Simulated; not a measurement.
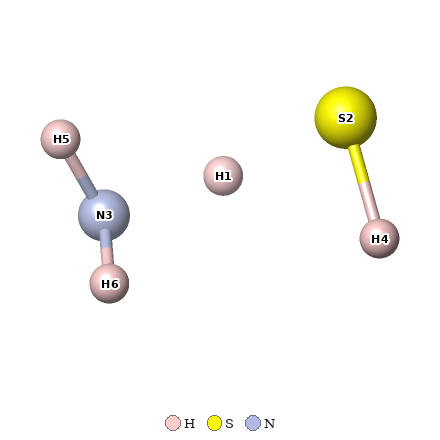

The system is the reacting system H₄NS (fragments H₂S + H₂N where the first distance is long, H₃N + HS where the second is long), spin multiplicity 2; the picture shows the reference structure. 
- The first coordinate is: distance H1–N3 (bond that forms); the second: distance H1–S2 (bond that breaks).
- Relaxed at each point: all other coordinates.
- The scan uses a 13 × 13 grid.
- Points are written as (first, second).
- Energies are in kcal/mol, from a guessed transition structure relaxed with its forming and breaking bonds held.
- The calculation used UKS B3LYP-D4/def2-SVP.

Its coordinates:

```yaml
atoms:
  - { symbol: H, position_ang: [0.2319, -0.1904, -0.6805] }
  - { symbol: S, position_ang: [1.7097, -0.1501, 0.3358] }
  - { symbol: N, position_ang: [-1.0055, 0.2903, -0.5833] }
  - { symbol: H, position_ang: [1.2522, -1.2071, 1.0504] }
  - { symbol: H, position_ang: [-0.8535, 1.2989, -0.4546] }
  - { symbol: H, position_ang: [-1.3349, -0.0417, 0.3321] }
```

Range: distance H1–N3 (bond that forms) from 0.918 to 2.418 Å; distance H1–S2 (bond that breaks) from 1.224 to 2.424 Å.

### What will the energy surface look like?

The lowest grid point is at (0.985 Å, 2.424 Å), −18 kcal/mol from a guessed transition structure relaxed with its forming and breaking bonds held. It lies in a valley that leaves the map towards separated partners. Some other grid points that lie below all their computed neighbours, which need not make them true minima: (1.965 Å, 1.352 Å) (20 kcal/mol higher). The highest grid point, (0.918 Å, 1.224 Å), lies 98 kcal/mol above the lowest.

| second ↓, first → | 0.918 | 0.985 | 1.078 | 1.183 | 1.298 | 1.420 | 1.549 | 1.683 | 1.822 | 1.965 | 2.112 | 2.263 | 2.418 |
| --- | --- | --- | --- | --- | --- | --- | --- | --- | --- | --- | --- | --- | --- |
| 2.424 | −12 | −18 | −17 | −10 | 2 | 16 | 31 | 44 | 55 | 63 | 69 | 73 | 76 |
| 2.300 | −11 | −17 | −17 | −10 | 2 | 15 | 29 | 41 | 51 | 59 | 64 | 68 | 70 |
| 2.179 | −10 | −17 | −17 | −10 | 1 | 14 | 27 | 38 | 47 | 53 | 58 | 61 | 63 |
| 2.062 | −9 | −15 | −16 | −10 | 0 | 12 | 23 | 33 | 41 | 46 | 50 | 53 | 54 |
| 1.947 | −6 | −13 | −15 | −10 | −1 | 10 | 19 | 28 | 34 | 38 | 41 | 43 | 45 |
| 1.836 | −3 | −11 | −13 | −9 | −2 | 7 | 15 | 21 | 26 | 30 | 32 | 34 | 35 |
| 1.729 | 2 | −7 | −11 | −8 | −3 | 4 | 10 | 15 | 19 | 21 | 23 | 24 | 25 |
| 1.626 | 9 | −1 | −7 | −6 | −3 | 2 | 6 | 9 | 12 | 13 | 15 | 16 | 16 |
| 1.528 | 19 | 7 | −1 | −3 | −2 | 0 | 3 | 4 | 6 | 7 | 8 | 8 | 9 |
| 1.436 | 30 | 18 | 8 | 3 | 1 | 1 | 1 | 2 | 2 | 3 | 3 | 4 | 4 |
| 1.352 | 45 | 31 | 19 | 11 | 7 | 5 | 3 | 2 | 2 | 2 | 2 | 2 | 2 |
| 1.278 | 63 | 47 | 33 | 23 | 16 | 11 | 8 | 6 | 5 | 4 | 4 | 4 | 4 |
| 1.224 | 80 | 62 | 46 | 34 | 25 | 19 | 15 | 12 | 10 | 9 | 9 | 8 | 9 |

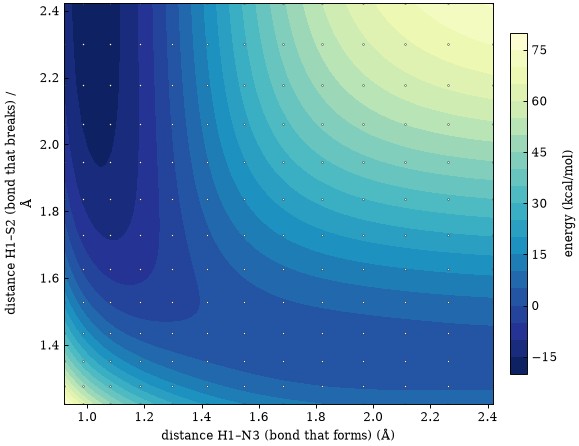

In the figure: filled contours, dots at the grid points. Between grid points the surface is interpolated.

Time for the 169 points that were run: 20 min on 1 thread of Intel(R) Xeon(R) 6975P-C (Granite Rapids) (shared host).
